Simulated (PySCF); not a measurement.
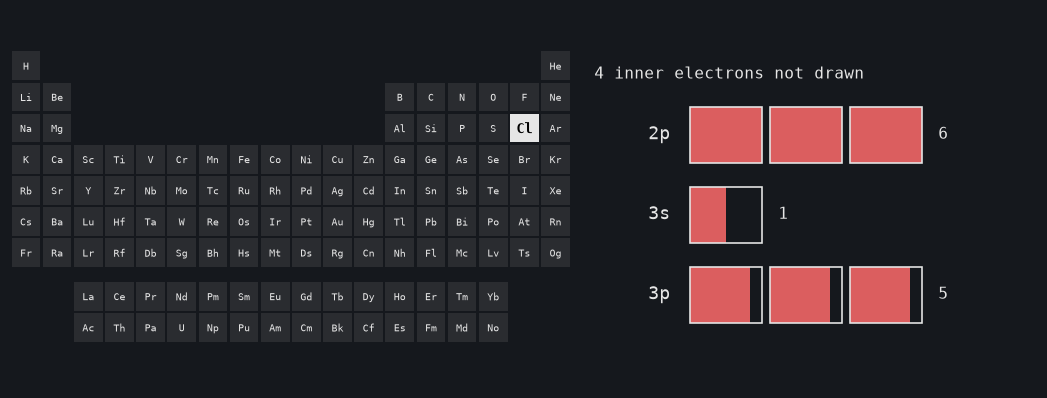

*Left, the place of chlorine in the periodic table; right, the outer shells of the nominal configuration: a box for each of the 2l + 1 orbitals, shaded by the share of the shell that is filled, with the electron count at the right.*

Run report: Cl⁺, atomic calculation

Cl⁺, configuration 1s2 2s2 2p6 3s1 3p5, multiplicity 3. Computed at this level: unrestricted LDA, dyall-av3z, non-relativistic, point nucleus (PySCF).

**Input file**
```python
from pyscf import gto, scf, dft, mp, cc
import basis_set_exchange as bse
mol = gto.M(atom="Cl 0 0 0", charge=1, spin=2, symmetry="D2h",
            basis=gto.basis.parse(bse.get_basis("dyall-av3z", elements=["Cl"], fmt="nwchem")))
mf = dft.UKS(mol, xc="LDA,VWN")
mf.irrep_nelec = {'Ag': (3, 2), 'B1u': (2, 2), 'B2u': (2, 2), 'B3u': (2, 1)}
mf.kernel()
```

The script is an equivalent of what the driver set up; the driver started from orbitals of its own, so the log can be shorter than this script's would be, and it computed the properties (radii, ⟨L²⟩, response) afterwards. It held the occupations shell by shell, which the script's counts by irreducible representation don't always enforce.

Hardware: 1 CPU thread, shared host.

**Output (extracts)**
```
damping factor = 0
level_shift factor = 0
DIIS = <class 'pyscf.scf.diis.CDIIS'>
diis_start_cycle = 1
diis_space = 10
diis_damp = 0
SCF conv_tol = 1e-09
SCF conv_tol_grad = None
number electrons alpha = 9  beta = 7
XC functionals = LDA,VWN
    P. A. M. Dirac.,  Math. Proc. Cambridge Philos. Soc. 26, 376 (1930)
    F. Bloch.,  Z. Phys. 57, 545 (1929)
    S. H. Vosko, L. Wilk, and M. Nusair.,  Can. J. Phys. 58, 1200 (1980)
cycle= 1 E= -457.735215778289  delta_E= -0.0226  |g|= 0.0432  |ddm|= 0.114
cycle= 2 E= -457.735487048835  delta_E= -0.000271  |g|= 0.0127  |ddm|= 0.0363
cycle= 3 E= -457.735552644629  delta_E= -6.56e-05  |g|= 0.00681  |ddm|= 0.0141
cycle= 4 E= -457.735562409366  delta_E= -9.76e-06  |g|= 0.000236  |ddm|= 0.00336
cycle= 5 E= -457.735562428971  delta_E= -1.96e-08  |g|= 1.56e-05  |ddm|= 0.000224
cycle= 6 E= -457.735562429131  delta_E= -1.6e-10  |g|= 1.22e-06  |ddm|= 2.12e-05
converged SCF energy = -457.735562429131  <S^2> = 2.0023001  2S+1 = 3.001533
```

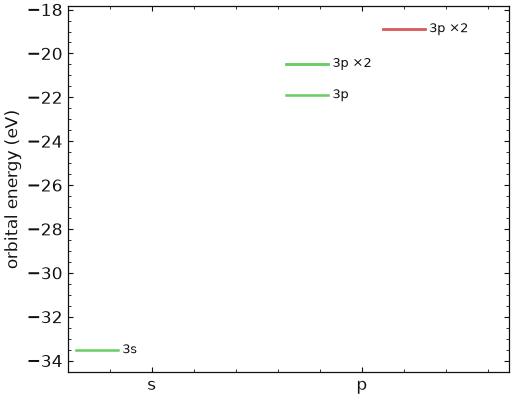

*Orbital energies of the mean field, from the top down to −33.5 eV, by angular momentum, α spin at the left of each column and β at the right; ×n counts the orbitals under one label. Empty levels that the record names by l alone aren't drawn.*

The highest filled orbital is 3p β at −18.9 eV, the lowest empty one s β at −31.1 eV.

**Results in brief**

- outcome: converged
- total energy: −457.735562 hartree
- kinetic energy: 456.868253 hartree
- ⟨S²⟩: 2.002
- ⟨L²⟩: 2.01
- SCF iterations: 6
- CPU time: 0.83 s (integrals apart)

**Notes**

The driver held the occupations shell by shell, and empty s levels lie below the filled 3p. This is not the ground configuration of the species.
